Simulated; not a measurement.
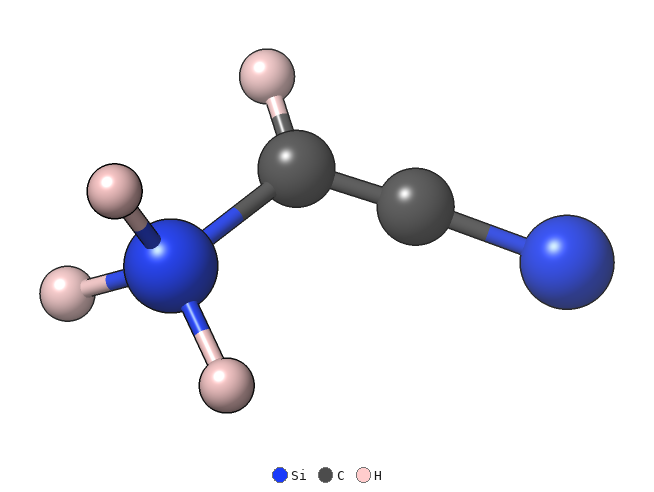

Computed geometry: PBE-D4/def2-SVP optimisation. No frequency run is at hand to confirm it as a minimum. Method: RKS PBE-D4/def2-SVP.

Computed properties:

The species is C₂H₄Si₂.
- dipole moment: 1.09 D
- dispersion correction: −18.9 kJ/mol

Run time: the run behind this (8 atoms in its input) took 55 s on 2 threads of Arm Neoverse N1. The host was shared with other jobs. The program was a development build.
